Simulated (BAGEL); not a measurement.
# C2H3BFN (SMILES FB1C=NC1) at HF/STO-3G (density fitting with qzvpp-jkfit)

What is the vertical singlet–triplet gap of C2H3BFN at HF/STO-3G (density fitting with qzvpp-jkfit)? 

The calculation is run with BAGEL 1.2.2.

## 1. The molecule

The species is C2H3BFN (8 atoms), meant as a singlet with charge 0. As SMILES, `FB1C=NC1`. The shape is that of a PBE0-D4/def2-TZVP optimisation.

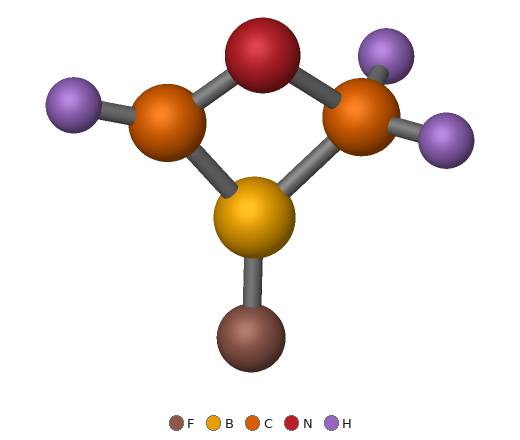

Viewed from a chosen angle; fluorine brown, boron amber, carbon orange, nitrogen red, hydrogen purple.

## 2. A single-point energy at HF/STO-3G (density fitting with qzvpp-jkfit)

File hf.json:

```json
{ "bagel" : [

{
  "title" : "molecule",
  "basis" : "sto-3g",
  "df_basis" : "qzvpp-jkfit",
  "angstrom" : true,
  "geometry" : [
    { "atom" : "F", "xyz" : [    0.213200,   -1.007300,    1.918400 ] },
    { "atom" : "B", "xyz" : [   -0.024100,   -0.304800,    0.836200 ] },
    { "atom" : "C", "xyz" : [    0.319000,    1.128500,    0.345800 ] },
    { "atom" : "N", "xyz" : [    0.303900,    0.728600,   -0.881200 ] },
    { "atom" : "C", "xyz" : [   -0.301700,   -0.640600,   -0.682300 ] },
    { "atom" : "H", "xyz" : [    0.656500,    2.120900,    0.633900 ] },
    { "atom" : "H", "xyz" : [    0.257100,   -1.432700,   -1.186200 ] },
    { "atom" : "H", "xyz" : [   -1.331600,   -0.649700,   -1.040300 ] }
  ]
},
{ "title" : "hf", "charge" : 0 },
{ "title" : "print", "file" : "orbitals.molden", "orbitals" : true }

]}
```

Launch:

```
BAGEL_NUM_THREADS=1 BAGEL hf.json > hf.out
```

What it wrote:

```text
* using 1 threads per process

  ===============================================================
  ===============================================================

  *** Geometry ***

  { "atom" : "F", "xyz" : [      0.402890,     -1.903521,      3.625251 ] },
  { "atom" : "B", "xyz" : [     -0.045542,     -0.575989,      1.580189 ] },
  { "atom" : "C", "xyz" : [      0.602823,      2.132556,      0.653467 ] },
  { "atom" : "N", "xyz" : [      0.574288,      1.376854,     -1.665227 ] },
  { "atom" : "C", "xyz" : [     -0.570130,     -1.210559,     -1.289360 ] },
  { "atom" : "H", "xyz" : [      1.240605,      4.007920,      1.197897 ] },
  { "atom" : "H", "xyz" : [      0.485849,     -2.707411,     -2.241593 ] },
  { "atom" : "H", "xyz" : [     -2.516359,     -1.227755,     -1.965882 ] },

  Number of auxiliary basis functions:      433

  Since a DF basis is specified, we compute 2- and 3-index integrals:
    o Being stored without compression. Storage requirement is 0.003 GB

  Number of basis functions:       28
  Number of electrons      :       36

    * METHOD: MOLECULE                             0.13

  *** RHF ***

  === Nuclear Repulsion ===
   145.3024804942

      * DIIS with orbital gradients will be used.

  === RHF iteration (sto-3g) ===
      0       -252.59741002          0.02046305           0.01
      1       -252.67939761          0.01006530           0.01
      2       -252.69853247          0.00211595           0.01
      3       -252.70013981          0.00070862           0.01
      4       -252.70036505          0.00027530           0.01
      5       -252.70042168          0.00005214           0.01
      6       -252.70042339          0.00001617           0.01
      7       -252.70042354          0.00000473           0.01
      8       -252.70042355          0.00000269           0.01
      9       -252.70042356          0.00000146           0.01
     10       -252.70042356          0.00000065           0.01
     11       -252.70042356          0.00000026           0.01
     12       -252.70042356          0.00000010           0.01
     13       -252.70042356          0.00000004           0.01
     14       -252.70042356          0.00000001           0.01
     15       -252.70042356          0.00000001           0.01
    * SCF iteration converged.

    * Permanent dipole moment:
           (    0.224988,     0.217206,    -0.421617) a.u.

    * METHOD: HF                                   0.27

    * METHOD: PRINT                                0.00

  ===============================================================
```

Run time: 0.52 s. Hardware: 1 thread of Arm Neoverse V1, shared host.

## 3. The triplet at the same level

File hf.json:

```json
{ "bagel" : [

{
  "title" : "molecule",
  "basis" : "sto-3g",
  "df_basis" : "qzvpp-jkfit",
  "angstrom" : true,
  "geometry" : [
    { "atom" : "F", "xyz" : [       0.213200,      -1.007300,       1.918400 ] },
    { "atom" : "B", "xyz" : [      -0.024100,      -0.304800,       0.836200 ] },
    { "atom" : "C", "xyz" : [       0.319000,       1.128500,       0.345800 ] },
    { "atom" : "N", "xyz" : [       0.303900,       0.728600,      -0.881200 ] },
    { "atom" : "C", "xyz" : [      -0.301700,      -0.640600,      -0.682300 ] },
    { "atom" : "H", "xyz" : [       0.656500,       2.120900,       0.633900 ] },
    { "atom" : "H", "xyz" : [       0.257100,      -1.432700,      -1.186200 ] },
    { "atom" : "H", "xyz" : [      -1.331600,      -0.649700,      -1.040300 ] }
  ]
},

{ "title" : "uhf", "nopen" : 2 },

{ "title" : "print", "file" : "orbitals.molden", "orbitals" : true }

]}
```

Launch:

```
BAGEL_NUM_THREADS=1 BAGEL hf.json > hf.out
```

What it wrote:

```text
* using 1 threads per process

  ===============================================================
  ===============================================================

  *** Geometry ***

  { "atom" : "F", "xyz" : [      0.402890,     -1.903521,      3.625251 ] },
  { "atom" : "B", "xyz" : [     -0.045542,     -0.575989,      1.580189 ] },
  { "atom" : "C", "xyz" : [      0.602823,      2.132556,      0.653467 ] },
  { "atom" : "N", "xyz" : [      0.574288,      1.376854,     -1.665227 ] },
  { "atom" : "C", "xyz" : [     -0.570130,     -1.210559,     -1.289360 ] },
  { "atom" : "H", "xyz" : [      1.240605,      4.007920,      1.197897 ] },
  { "atom" : "H", "xyz" : [      0.485849,     -2.707411,     -2.241593 ] },
  { "atom" : "H", "xyz" : [     -2.516359,     -1.227755,     -1.965882 ] },

  Number of auxiliary basis functions:      433

  Since a DF basis is specified, we compute 2- and 3-index integrals:
    o Being stored without compression. Storage requirement is 0.003 GB

  Number of basis functions:       28
  Number of electrons      :       36

    * METHOD: MOLECULE                             0.13

  *** Open-shell HF ***

  === Nuclear Repulsion ===
   145.3024804942

      * DIIS with orbital gradients will be used.

  === UHF iteration (sto-3g) ===
      0       -252.48222491          0.03433593           0.02
      1       -252.57451128          0.01508904           0.02
      2       -252.59468497          0.00654726           0.02
      3       -252.60029572          0.00352143           0.02
      4       -252.60441539          0.00122423           0.02
      5       -252.60492985          0.00068867           0.02
      6       -252.60518026          0.00041327           0.02
      7       -252.60530345          0.00026661           0.02
      8       -252.60536734          0.00009949           0.02
      9       -252.60537542          0.00004425           0.02
     10       -252.60537676          0.00001571           0.02
     11       -252.60537695          0.00000873           0.02
     12       -252.60537699          0.00000674           0.02
     13       -252.60537703          0.00000520           0.02
     14       -252.60537705          0.00000369           0.02
     15       -252.60537706          0.00000303           0.02
     16       -252.60537707          0.00000256           0.02
     17       -252.60537708          0.00000141           0.02
     18       -252.60537708          0.00000075           0.02
     19       -252.60537708          0.00000049           0.02
     20       -252.60537708          0.00000031           0.02
     21       -252.60537708          0.00000016           0.02
     22       -252.60537708          0.00000010           0.02
     23       -252.60537708          0.00000006           0.02
     24       -252.60537708          0.00000004           0.02
     25       -252.60537708          0.00000003           0.02
     26       -252.60537708          0.00000002           0.02
     27       -252.60537708          0.00000001           0.02
     28       -252.60537708          0.00000001           0.02
    * SCF iteration converged.

    * S^2 (UHF) is 2.0061

    * Permanent dipole moment:
           (    0.292560,     0.129421,     0.237629) a.u.

    * METHOD: UHF                                  0.77

    * METHOD: PRINT                                0.00

  ===============================================================
```

It took 1 s on 1 thread of Arm Neoverse V1, shared host.

## 4. What came out

At HF/STO-3G (density fitting with qzvpp-jkfit):

| quantity | value |
| --- | --- |
| singlet: total energy | -252.70042 Eh |
| singlet: dipole moment | 1.33 D |
| singlet: HOMO energy | -8.67 eV |
| singlet: LUMO energy | 6.21 eV |
| singlet: HOMO–LUMO gap | 14.88 eV |
| triplet: total energy | -252.60538 Eh |
| triplet: dipole moment | 1.01 D |
| triplet: ⟨S²⟩ | 2.006 |
| vertical energy of the triplet above the singlet | 2.586 eV |

At this shape the triplet lies 2.59 eV (60 kcal/mol) above the singlet. In a minimal basis such a difference can be off by several eV, whatever the method.
